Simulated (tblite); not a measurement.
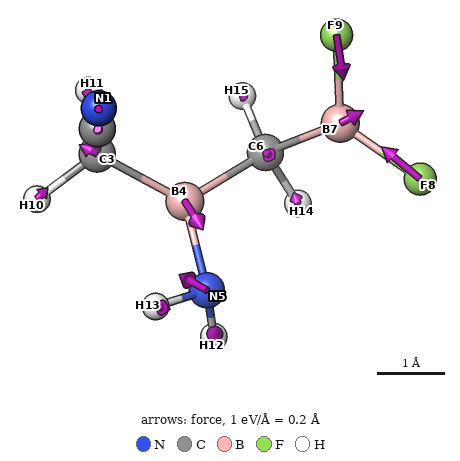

Starting geometry of C₃H₆B₂F₂N₂ with the computed forces as purple arrows. The picture is a ball-and-stick view, seen at a tilt.

Theory: GFN2-xTB geometry optimisation, gas phase (tblite 0.8.0). 

Question: What follows when this structure is relaxed?

Answer: It isn't relaxed: the largest force vector, on an F atom, is 3.87 eV/Å. The final displacements have little in common with the starting forces (cosine between the two patterns 0.21). The largest move after the best rigid fit is that of an N atom, 1.78 Å. By element the largest moves are N 1.78 Å, H 1.53 Å, C 0.75 Å, F 0.70 Å, B 0.46 Å. Some distances before and after: B–N 1.529 → 1.375 Å, B–F 1.467 → 1.322 Å, C–H 1.141 → 1.093 Å, B–C 1.560 → 1.606 Å. Bond angles that change, for instance: B–N–H 106.0° → 124.0°, B–N–H 108.9° → 123.1°, F–B–F 121.2° → 113.4°. Among other motions, groups turn about B–C by about 70°. After 163 geometry steps the energy has fallen by 1.896 eV. The run took 1.6 s on 1 thread of Arm Neoverse N1, on a shared host.
